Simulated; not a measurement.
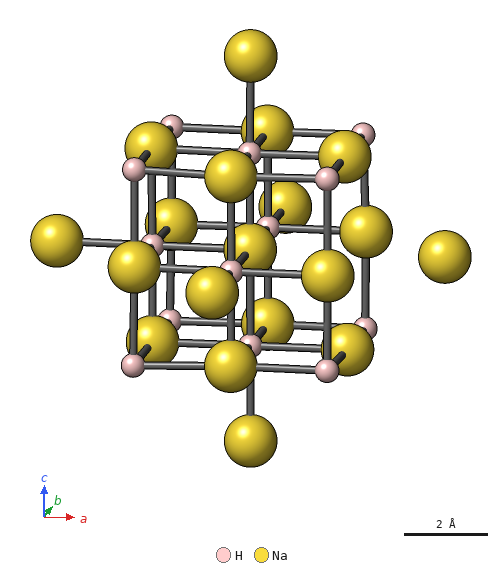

A defect cell of composition H$_{31}$Na$_{32}$, before the relaxation. A ball-and-stick model of the atoms within 5.0 Å of the atom that moves most (axes of the cell of the calculation), seen slightly off an axis.

All numbers below come from DFT, PBEsol, PAW, plane waves.

Settings: plane-wave cutoff 420 eV; k-point mesh 1 × 1 × 1; mesh shifted by (0.25, 0.25, 0.25); collinear spin; atoms relaxed in a fixed cell; force threshold 0.03 eV/Å; at most 80 steps.

```xyz
63
Lattice="9.5855 0.0000 0.0000 0.0000 9.5855 0.0000 0.0000 0.0000 9.5855" Properties=species:S:1:pos:R:3 pbc="T T T"
H     2.4098    9.5727    9.5794
H     2.4030    0.0022    4.7899
H     2.3772    4.7810    9.5812
H     7.2197    9.5675    9.5723
H     7.1966    0.0375    4.7885
H     7.1952    4.8321    0.0120
H     7.1881    4.7936    4.7937
H     9.5825    2.4200    0.0032
H     0.0093    2.3585    4.7839
H     9.5719    7.1868    9.5742
H     0.0090    7.1997    4.8044
H     4.7710    2.3873    0.0049
H     4.7760    2.3842    4.7937
H     4.8232    7.1840    0.0231
H     4.8078    7.1598    4.7890
H     9.5842    0.0062    2.4044
H     9.5627    9.5845    7.2304
H     0.0172    4.8316    2.3863
H     0.0142    4.7494    7.1945
H     4.8167    0.0154    2.4205
H     4.7927    9.5591    7.1413
H     4.8211    4.7816    2.3586
H     4.8003    4.7879    7.2382
H     2.3744    2.3785    2.4115
H     2.3742    2.4099    7.1773
H     2.4054    7.2101    2.3787
H     2.3618    7.1531    7.2172
H     7.1671    2.3745    2.3418
H     7.1898    2.4211    7.2087
H     7.1586    7.2300    2.3707
H     7.2114    7.2190    7.1999
Na    9.5789    0.0014    0.0252
Na    9.5711    9.5711    4.7828
Na    0.0284    4.8041    0.0230
Na    0.0248    4.7574    4.7984
Na    4.7786    0.0048    9.5711
Na    4.8067    0.0193    4.7936
Na    4.8081    4.7925    0.0068
Na    4.8284    4.7992    4.8057
Na    2.4143    2.3997    0.0277
Na    2.3927    2.3637    4.7802
Na    2.4017    7.1714    9.5651
Na    2.4300    7.1921    4.8013
Na    7.1757    2.3907    9.5740
Na    7.1997    2.3773    4.7980
Na    7.2196    7.1918    9.5808
Na    7.2061    7.2041    4.7828
Na    2.3594    9.5571    2.4074
Na    2.3891    0.0199    7.1661
Na    2.4215    4.8016    2.3963
Na    2.3583    4.7795    7.2038
Na    7.2154    9.5738    2.3599
Na    7.1829    0.0136    7.1932
Na    7.1949    4.7781    2.3950
Na    7.1583    4.8053    7.2072
Na    9.5814    2.3683    2.4264
Na    9.5798    2.3962    7.1423
Na    0.0070    7.1632    2.4064
Na    9.5772    7.2049    7.1933
Na    4.7781    2.4120    2.4018
Na    4.8142    2.4380    7.1695
Na    4.7810    7.1811    2.4229
Na    4.8004    7.1714    7.1756
```

> Where does the relaxation end?

After 1 accepted move (2 points after the start) the energy has fallen by 97.7 meV per cell of the calculation. Largest force component: 0.2 eV/Å at the start, 0.0063 eV/Å at the end. The line search rejected the trial step at point 1 of the run. The atom that moves furthest is Na35 (0.087 Å along [−3 1 0]). By element the largest moves are Na 0.087 Å, H 0.059 Å. The lattice vectors keep their values. Near-neighbour distances that change, for instance: H7–Na35 2.422 → 2.337 Å, H18–Na56 2.464 → 2.398 Å, H19–Na51 2.344 → 2.401 Å, H18–Na58 2.332 → 2.387 Å. Bond angles that change, for instance: Na35–H11–Na43 89.5° → 92.4°, Na35–H18–Na50 89.6° → 92.4°, H7–Na35–H11 88.8° → 91.1°. Cost: 22 s on 1 × NVIDIA H100 80GB HBM3 with 2 threads of AMD EPYC 7R13 Processor, peak memory 1.3 GiB.

Step by step:

```csv
step,"E − E(0), meV/atom","largest force component, eV/Å",note
0,0.00,0.1951,
1,1.19,0.3189,rejected
2,-1.55,0.0063,
```

After the run, drawn alike:

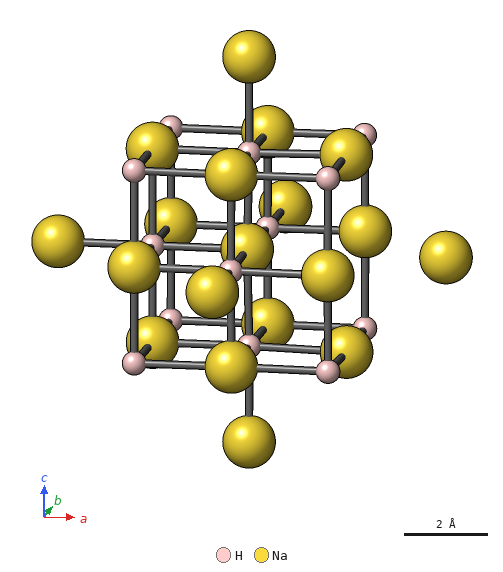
